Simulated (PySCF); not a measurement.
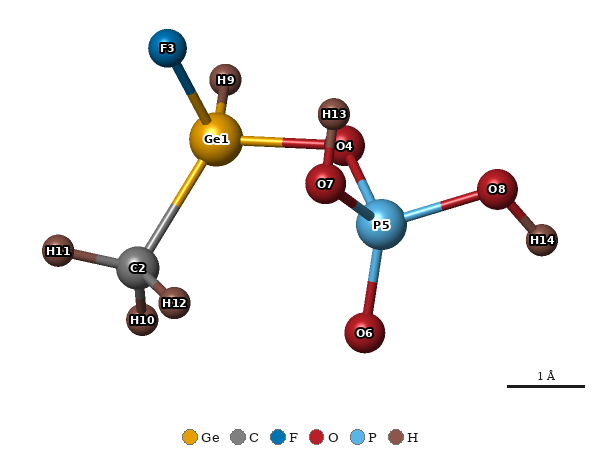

Figure 1. The structure as given in the input (ball-and-stick view, seen at a tilt; atoms are numbered from 1 in the order of the input). Sticks mark near contacts. Bond lengths as drawn: C–Ge 2.00 Å, C–H 1.07 to 1.09 Å, F–Ge 1.76 Å, Ge–H 1.47 Å, Ge–O 1.74 Å, H–O 0.92 to 0.97 Å and O–P 1.45 to 1.62 Å.

**CH6FGeO4P: geometry relaxation (part 1 of 2)**

CH6FGeO4P, SMILES [CH3][GeH]([F])[O]P(=O)(O)O, computed with PBE0-D3(BJ)/def2-SVP geometry optimisation, gas phase (PySCF 2.14.0).

Output:
```
step   0  E = -2859.42935432  max force = 0.047025
step   1  E = -2859.44054864  max force = 0.012344
step   2  E = -2859.44118626  max force = 0.003404
step   3  E = -2859.44142918  max force = 0.001296
step   4  E = -2859.44159291  max force = 0.003050
step   5  E = -2859.44185929  max force = 0.004307
step   6  E = -2859.44220146  max force = 0.003917
step   7  E = -2859.43981244  max force = 0.012222
step   8  E = -2859.44242472  max force = 0.004616
step   9  E = -2859.44267797  max force = 0.001710
step  10  E = -2859.44280163  max force = 0.001413
step  11  E = -2859.44287828  max force = 0.001228
step  12  E = -2859.44294790  max force = 0.001002
step  13  E = -2859.44347935  max force = 0.006766
step  14  E = -2859.44032936  max force = 0.026223
step  15  E = -2859.44353385  max force = 0.014476
step  16  E = -2859.44421513  max force = 0.008354
step  17  E = -2859.44476366  max force = 0.005192
step  18  E = -2859.44513135  max force = 0.004138
step  19  E = -2859.44529430  max force = 0.003568
step  20  E = -2859.44538432  max force = 0.000669
step  21  E = -2859.44545364  max force = 0.000467
step  22  E = -2859.44546803  max force = 0.000264
optimisation converged
```

Trajectory as extended XYZ (Å, eV, eV/Å), 23 frames, from step=0 to step=22:
```
14
Properties=species:S:1:pos:R:3:forces:R:3 step=0 energy=-77809.03596
Ge    1.0517    0.5203   -1.0208   -0.9398   2.4181  -0.2638
C    -0.7264    1.2392   -1.5762    1.4081  -0.4721   0.6950
F     1.7472    1.7655    0.0100   -0.1682  -0.1022  -0.1178
O     0.9477   -0.8216    0.0795   -0.8494  -1.1883   1.1819
P    -0.3607   -1.0309    1.0098    1.5340   0.0807   0.2457
O    -1.6175   -1.2265    0.3110   -1.3316  -0.1795  -0.7317
O    -0.3469    0.2289    1.9785   -2.3865  -0.0824  -0.9584
O     0.1156   -2.2179    1.9568   -0.0304  -0.6085   0.1855
H     2.1990    0.1025   -1.8429    0.6614  -0.2368  -1.0367
H    -1.0824    0.7323   -2.4536   -0.3278  -0.4341  -0.6994
H    -0.6699    2.3089   -1.7534    0.2184   0.4081  -0.0829
H    -1.4014    1.0414   -0.7463   -0.2709  -0.1049   0.2340
H     0.4657    0.3728    2.3891    2.3920   0.5502   1.1871
H    -0.3281   -3.0295    1.6728    0.0907  -0.0482   0.1615
14
Properties=species:S:1:pos:R:3:forces:R:3 step=1 energy=-77809.34057
Ge    1.0526    0.6067   -1.0177   -0.0736  -0.6348   0.1864
C    -0.6600    1.2199   -1.6239   -0.1649   0.0139   0.0373
F     1.7204    1.8382   -0.0008    0.1334   0.1777   0.2044
O     0.8904   -0.8144    0.1314    0.1942   0.5117  -0.5434
P    -0.3821   -1.0527    1.0646   -0.0326  -0.0320   0.0701
O    -1.6749   -1.2333    0.3777    0.0287   0.0216   0.0633
O    -0.3669    0.2067    2.0612   -0.1410  -0.0521   0.0395
O     0.1004   -2.2766    1.9927   -0.0279   0.0431  -0.0569
H     2.1618    0.1924   -1.9892   -0.0755  -0.0187   0.0550
H    -0.9965    0.6807   -2.5206    0.0754  -0.0130   0.0077
H    -0.6044    2.2980   -1.8341    0.0311  -0.0362  -0.0237
H    -1.3943    1.0370   -0.8250    0.0102   0.0023  -0.0231
H     0.4905    0.3745    2.4709    0.0648   0.0097  -0.0410
H    -0.3433   -3.0921    1.7269   -0.0223   0.0067   0.0245
14
Properties=species:S:1:pos:R:3:forces:R:3 step=2 energy=-77809.35792
Ge    1.0490    0.6120   -1.0067   -0.0129  -0.1692   0.1282
C    -0.6666    1.2092   -1.6272   -0.0397   0.0363   0.0420
F     1.7160    1.8409    0.0314    0.0110  -0.0094   0.0102
O     0.8889   -0.8018    0.1163    0.0254   0.1750  -0.1663
P    -0.3780   -1.0412    1.0628   -0.0760  -0.0389   0.1388
O    -1.6835   -1.2023    0.3967    0.0347  -0.0025  -0.0221
O    -0.3479    0.2024    2.0777   -0.0217  -0.0253   0.0126
O     0.1008   -2.2784    1.9726    0.0181   0.0032  -0.0689
H     2.1563    0.1939   -1.9713    0.0017   0.0137  -0.0126
H    -0.9754    0.6595   -2.5268    0.0404  -0.0147  -0.0112
H    -0.6140    2.2850   -1.8458   -0.0011  -0.0062  -0.0300
H    -1.4107    1.0224   -0.8394    0.0075  -0.0023  -0.0105
H     0.5226    0.3676    2.4615    0.0336   0.0351  -0.0320
H    -0.3638   -3.0840    1.7128   -0.0209   0.0052   0.0218
14
Properties=species:S:1:pos:R:3:forces:R:3 step=3 energy=-77809.36453
Ge    1.0372    0.6147   -0.9938    0.0320   0.0666   0.0174
C    -0.6694    1.2110   -1.6418    0.0251   0.0160   0.0166
F     1.6967    1.8336    0.0654   -0.0190  -0.0380  -0.0293
O     0.8699   -0.7971    0.1078   -0.0439  -0.0559   0.0315
P    -0.3818   -1.0409    1.0775   -0.0144   0.0099   0.0591
O    -1.6996   -1.1884    0.4339    0.0145  -0.0089  -0.0209
O    -0.3211    0.1956    2.0992    0.0082  -0.0480   0.0343
O     0.1108   -2.2925    1.9574    0.0142  -0.0001  -0.0345
H     2.1527    0.2045   -1.9511    0.0194   0.0223  -0.0291
H    -0.9435    0.6553   -2.5488    0.0004  -0.0063  -0.0136
H    -0.6158    2.2853   -1.8662   -0.0123   0.0005  -0.0171
H    -1.4313    1.0196   -0.8732   -0.0027  -0.0046   0.0044
H     0.5669    0.3728    2.4364    0.0025   0.0373  -0.0379
H    -0.3779   -3.0883    1.7117   -0.0241   0.0092   0.0191
14
Properties=species:S:1:pos:R:3:forces:R:3 step=4 energy=-77809.36899
Ge    1.0293    0.6177   -0.9838    0.0376   0.1534  -0.0561
C    -0.6688    1.2121   -1.6565    0.0452  -0.0118  -0.0069
F     1.6738    1.8241    0.0995   -0.0217  -0.0328  -0.0228
O     0.8505   -0.8001    0.0984   -0.0662  -0.1568   0.1127
P    -0.3852   -1.0436    1.0917    0.0360   0.0558  -0.0059
O    -1.7158   -1.1771    0.4727   -0.0077  -0.0114  -0.0219
O    -0.2908    0.1853    2.1191    0.0172  -0.0360   0.0421
O     0.1155   -2.3078    1.9465    0.0193  -0.0222  -0.0161
H     2.1566    0.2281   -1.9373    0.0134   0.0135  -0.0089
H    -0.9127    0.6563   -2.5727   -0.0213   0.0024  -0.0046
H    -0.6200    2.2866   -1.8804   -0.0110   0.0048  -0.0006
H    -1.4458    1.0095   -0.9063   -0.0052  -0.0027   0.0096
H     0.6128    0.3837    2.3993   -0.0123   0.0341  -0.0371
H    -0.4056   -3.0897    1.7241   -0.0233   0.0096   0.0165
14
Properties=species:S:1:pos:R:3:forces:R:3 step=5 energy=-77809.37624
Ge    1.0182    0.6217   -0.9658    0.0097   0.1848  -0.1404
C    -0.6652    1.2115   -1.6781    0.0484  -0.0406  -0.0420
F     1.6262    1.7958    0.1729   -0.0106   0.0005   0.0148
O     0.8146   -0.8173    0.0759   -0.0407  -0.2215   0.1397
P    -0.3889   -1.0504    1.1130    0.0912   0.1001  -0.0936
O    -1.7433   -1.1558    0.5425   -0.0497  -0.0112  -0.0118
O    -0.2257    0.1681    2.1431    0.0016  -0.0217   0.0557
O     0.1190   -2.3385    1.9235    0.0241  -0.0446   0.0161
H     2.1714    0.2795   -1.9085    0.0070  -0.0112   0.0285
H    -0.8601    0.6651   -2.6126   -0.0397   0.0117   0.0114
H    -0.6310    2.2889   -1.8902   -0.0047   0.0095   0.0257
H    -1.4647    0.9799   -0.9605   -0.0012   0.0041   0.0159
H     0.6941    0.4225    2.2971   -0.0153   0.0289  -0.0317
H    -0.4709   -3.0857    1.7621   -0.0202   0.0114   0.0119
14
Properties=species:S:1:pos:R:3:forces:R:3 step=6 energy=-77809.38555
Ge    1.0074    0.6182   -0.9480   -0.0277   0.0960  -0.2014
C    -0.6564    1.2188   -1.6939    0.0302  -0.0513  -0.0698
F     1.5710    1.7339    0.2715    0.0155   0.0706   0.0980
O     0.7679   -0.8553    0.0347    0.0063  -0.1960   0.0769
P    -0.3900   -1.0681    1.1280    0.0839   0.1220  -0.1262
O    -1.7733   -1.1522    0.6267   -0.0639  -0.0076  -0.0152
O    -0.1474    0.1475    2.1451   -0.0304  -0.0242   0.0726
O     0.1290   -2.3755    1.8970    0.0290  -0.0516   0.0420
H     2.1939    0.3343   -1.8696   -0.0016  -0.0364   0.0581
H    -0.8072    0.6989   -2.6522   -0.0460   0.0126   0.0250
H    -0.6371    2.3020   -1.8762    0.0019   0.0067   0.0480
H    -1.4754    0.9492   -1.0117    0.0033   0.0127   0.0186
H     0.7511    0.5034    2.1174    0.0132   0.0412  -0.0300
H    -0.5400   -3.0699    1.8456   -0.0139   0.0052   0.0035
14
Properties=species:S:1:pos:R:3:forces:R:3 step=7 energy=-77809.32054
Ge    0.9841    0.5824   -0.9236   -0.0965  -0.3611  -0.3869
C    -0.6232    1.2670   -1.7138   -0.0135  -0.0025  -0.0731
F     1.4653    1.5174    0.4852    0.2013   0.5010  -0.0331
O     0.6295   -0.9593   -0.0955    0.1394  -0.0712  -0.2817
P    -0.3822   -1.1220    1.1442   -0.0562   0.3778   0.1101
O    -1.8252   -1.1739    0.8396   -0.0675   0.0014  -0.1340
O     0.0502    0.0944    2.0951   -0.4369  -0.6285   0.3614
O     0.1760   -2.4649    1.8152    0.0896   0.0524   0.1656
H     2.2384    0.3936   -1.7775   -0.0152  -0.0312   0.1082
H    -0.7089    0.8275   -2.7205   -0.0418   0.0034   0.0573
H    -0.6118    2.3610   -1.8116    0.0092   0.0064   0.0746
H    -1.4774    0.9336   -1.1048    0.0155   0.0378   0.0137
H     0.6546    0.7271    1.6793    0.2693   0.1467   0.0476
H    -0.5757   -2.9987    2.1031    0.0033  -0.0325  -0.0297
14
Properties=species:S:1:pos:R:3:forces:R:3 step=8 energy=-77809.39162
Ge    1.0008    0.6000   -0.9344   -0.0700  -0.1384  -0.2374
C    -0.6407    1.2382   -1.6951   -0.0033  -0.0213  -0.0683
F     1.5200    1.6256    0.3890    0.0554   0.1622   0.1311
O     0.7101   -0.9165   -0.0308    0.0919  -0.0700  -0.1111
P    -0.3871   -1.0966    1.1292    0.0069   0.1734  -0.0284
O    -1.8002   -1.1737    0.7132   -0.0453  -0.0018  -0.0481
O    -0.0623    0.1295    2.1104   -0.1410  -0.1815   0.1281
O     0.1516   -2.4139    1.8667    0.0271  -0.0030   0.0829
H     2.2239    0.3719   -1.8227   -0.0101  -0.0353   0.0767
H    -0.7659    0.7645   -2.6811   -0.0328   0.0073   0.0367
H    -0.6303    2.3288   -1.8259    0.0072   0.0041   0.0537
H    -1.4724    0.9288   -1.0447    0.0077   0.0200   0.0157
H     0.7265    0.6328    1.8627    0.1077   0.0925  -0.0208
H    -0.5803   -3.0341    1.9779   -0.0015  -0.0082  -0.0109
14
Properties=species:S:1:pos:R:3:forces:R:3 step=9 energy=-77809.39851
Ge    1.0161    0.5984   -0.9526   -0.0265  -0.0879  -0.0319
C    -0.6441    1.2291   -1.6779   -0.0201  -0.0034  -0.0337
F     1.5613    1.6656    0.3293   -0.0262   0.0300   0.0574
O     0.7493   -0.9059   -0.0096    0.0652   0.0818  -0.0409
P    -0.3866   -1.0863    1.1118   -0.0094  -0.0230  -0.0325
O    -1.7804   -1.1874    0.6382   -0.0122   0.0285  -0.0108
O    -0.1271    0.1413    2.1111    0.0144  -0.0101  -0.0060
O     0.1428   -2.3864    1.8892   -0.0074  -0.0090   0.0389
H     2.2246    0.3394   -1.8500   -0.0074  -0.0289   0.0383
H    -0.8155    0.7458   -2.6512   -0.0087   0.0041   0.0190
H    -0.6281    2.3190   -1.8151    0.0143  -0.0011   0.0263
H    -1.4544    0.9380   -0.9929    0.0035   0.0038   0.0075
H     0.7029    0.6146    1.9506    0.0178   0.0171  -0.0245
H    -0.5671   -3.0398    1.9335    0.0026  -0.0018  -0.0071
14
Properties=species:S:1:pos:R:3:forces:R:3 step=10 energy=-77809.40188
Ge    1.0181    0.5936   -0.9522   -0.0408  -0.0475   0.0033
C    -0.6445    1.2211   -1.6748   -0.0156   0.0093  -0.0183
F     1.5372    1.6595    0.3459   -0.0027   0.0144   0.0110
O     0.7562   -0.9153   -0.0172    0.0726   0.0359  -0.0425
P    -0.3821   -1.0834    1.1034   -0.0144   0.0060   0.0381
O    -1.7762   -1.1662    0.6256    0.0010   0.0037   0.0007
O    -0.1064    0.1423    2.1004    0.0234  -0.0141   0.0098
O     0.1292   -2.3868    1.8888   -0.0286   0.0132  -0.0024
H     2.2400    0.3439   -1.8316    0.0028  -0.0153   0.0150
H    -0.8198    0.7476   -2.6516    0.0003   0.0043   0.0027
H    -0.6326    2.3129   -1.7965    0.0142  -0.0017   0.0084
H    -1.4508    0.9205   -0.9888    0.0086  -0.0044   0.0100
H     0.7172    0.6228    1.9219   -0.0259   0.0064  -0.0256
H    -0.5920   -3.0271    1.9408    0.0051  -0.0099  -0.0104
14
Properties=species:S:1:pos:R:3:forces:R:3 step=11 energy=-77809.40396
Ge    1.0205    0.5809   -0.9522   -0.0154  -0.0537   0.0162
C    -0.6385    1.2204   -1.6707   -0.0135   0.0203   0.0101
F     1.5164    1.6341    0.3719   -0.0016   0.0165  -0.0243
O     0.7537   -0.9350   -0.0336    0.0455   0.0394  -0.0138
P    -0.3774   -1.0856    1.0991   -0.0496  -0.0184   0.0632
O    -1.7758   -1.1560    0.6301    0.0059   0.0049  -0.0163
O    -0.0788    0.1372    2.0920    0.0205  -0.0618   0.0168
O     0.1214   -2.3959    1.8812   -0.0250   0.0468   0.0073
H     2.2596    0.3392   -1.8070    0.0079   0.0047  -0.0121
H    -0.8211    0.7638   -2.6537    0.0081   0.0023  -0.0064
H    -0.6235    2.3144   -1.7700    0.0072  -0.0004  -0.0070
H    -1.4401    0.9100   -0.9830    0.0033  -0.0048  -0.0027
H     0.6950    0.6702    1.8464   -0.0016   0.0131  -0.0120
H    -0.6176   -3.0124    1.9639    0.0084  -0.0089  -0.0190
14
Properties=species:S:1:pos:R:3:forces:R:3 step=12 energy=-77809.40586
Ge    1.0196    0.5802   -0.9508   -0.0013   0.0100   0.0084
C    -0.6381    1.2120   -1.6793    0.0012   0.0093   0.0168
F     1.4979    1.6501    0.3678    0.0012  -0.0108  -0.0341
O     0.7601   -0.9298   -0.0244    0.0061  -0.0038   0.0341
P    -0.3752   -1.0778    1.1064   -0.0249  -0.0101   0.0297
O    -1.7732   -1.1232    0.6326    0.0024  -0.0007  -0.0164
O    -0.0577    0.1282    2.1125    0.0416  -0.0515   0.0307
O     0.1030   -2.4026    1.8755   -0.0225   0.0412   0.0150
H     2.2674    0.3370   -1.7921    0.0078   0.0114  -0.0225
H    -0.8178    0.7526   -2.6613    0.0061   0.0022  -0.0114
H    -0.6220    2.3057   -1.7800    0.0004   0.0012  -0.0112
H    -1.4396    0.9020   -0.9912    0.0009  -0.0034  -0.0059
H     0.7106    0.6653    1.8579   -0.0259   0.0146  -0.0135
H    -0.6415   -3.0145    1.9408    0.0072  -0.0097  -0.0198
14
Properties=species:S:1:pos:R:3:forces:R:3 step=13 energy=-77809.42032
Ge    1.0153    0.5644   -0.9486    0.0585   0.3479   0.0513
C    -0.6246    1.1574   -1.7492    0.0726  -0.0657   0.0384
F     1.3646    1.7181    0.3533    0.0006  -0.1774  -0.0867
O     0.7837   -0.9114    0.0182   -0.2506  -0.2007   0.3078
P    -0.3508   -1.0305    1.1670    0.1060   0.0046  -0.2611
O    -1.7463   -0.8864    0.7003    0.0008   0.0198  -0.0545
O     0.1316    0.0220    2.2665    0.1931   0.0115   0.1161
O    -0.0224   -2.4555    1.8157    0.0076   0.0137   0.1136
H     2.3257    0.3295   -1.6899   -0.0015   0.0468  -0.0822
H    -0.7782    0.6920   -2.7313   -0.0015   0.0038  -0.0377
H    -0.6029    2.2509   -1.8476   -0.0395   0.0105  -0.0311
H    -1.4298    0.8426   -1.0671   -0.0127   0.0186  -0.0157
H     0.7499    0.6887    1.9177   -0.1308  -0.0240  -0.0344
H    -0.8223   -2.9966    1.8091   -0.0025  -0.0095  -0.0237
```

Run time: the PBE0-D3(BJ)/def2-SVP geometry optimisation behind this (14 atoms in its input) needed 9.1 min on one thread of Arm Neoverse V1, with a peak memory of 0.84 GiB. The host was shared with other jobs, which can slow a run.
